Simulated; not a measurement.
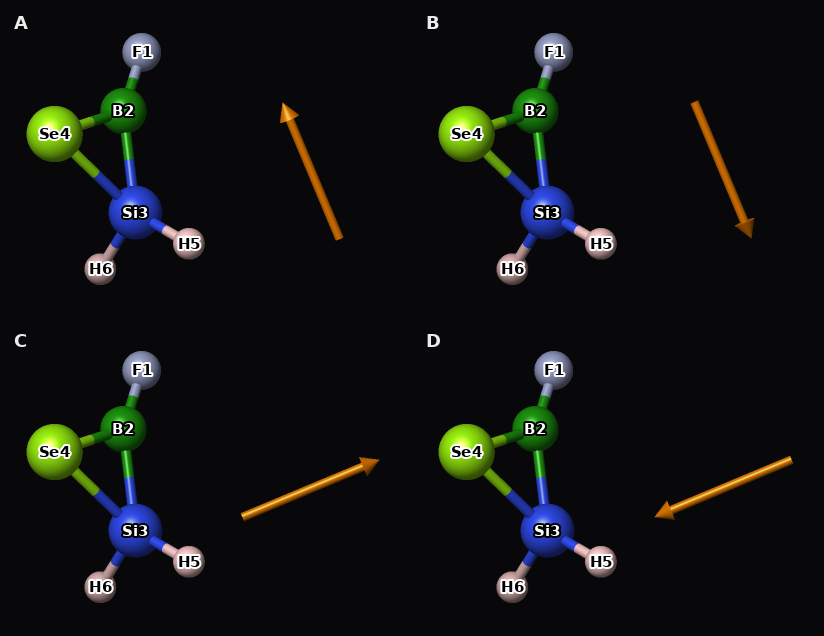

The same molecule four times, each with an arrow. Computed geometry: PBE-D4/def2-SVP optimisation. No frequency run is at hand to confirm it as a minimum. Method: RKS PBE-D4/def2-SVP.

Which arrow points along the dipole moment, from the negative to the positive end?

Answer. B. The dipole moment is 1.05 D; it points from the side of F1 to the side of H5, H6 (the outermost atoms at the two ends).

The run behind this (6 atoms in its input) took 11 s of wall time on 2 threads of Arm Neoverse V1. The host was shared with other jobs. The program was a development build.
